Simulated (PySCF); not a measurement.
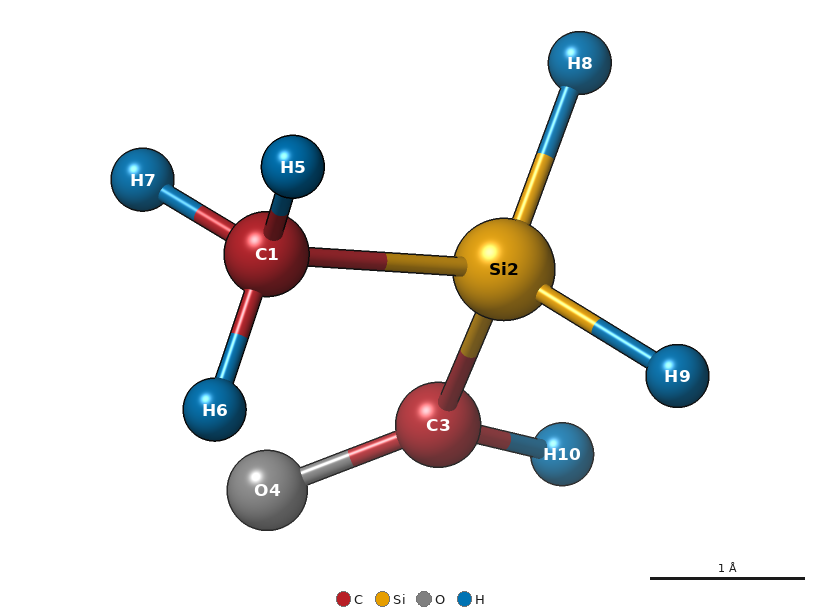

Numbered structure. The geometry was computed by an optimisation with PBE0-D3(BJ)/def2-SVP. No frequency run is at hand to confirm it as a minimum.

Give the bond lengths.

```json
{"bond": "C1–Si2", "length (Å)": "1.869", "order": "single"}
{"bond": "C1–H5", "length (Å)": "1.100", "order": "single"}
{"bond": "C1–H6", "length (Å)": "1.100", "order": "single"}
{"bond": "C1–H7", "length (Å)": "1.100", "order": "single"}
{"bond": "Si2–C3", "length (Å)": "1.933", "order": "single"}
{"bond": "Si2–H8", "length (Å)": "1.498", "order": "single"}
{"bond": "Si2–H9", "length (Å)": "1.498", "order": "single"}
{"bond": "C3–O4", "length (Å)": "1.207", "order": "double"}
{"bond": "C3–H10", "length (Å)": "1.128", "order": "single"}
```

The PBE0-D3(BJ)/def2-SVP geometry optimisation behind this (10 atoms in its input) needed 14 s (wall time) on one thread of Arm Neoverse V1, with a peak memory of 0.38 GiB. The host was shared, so the time is rough.
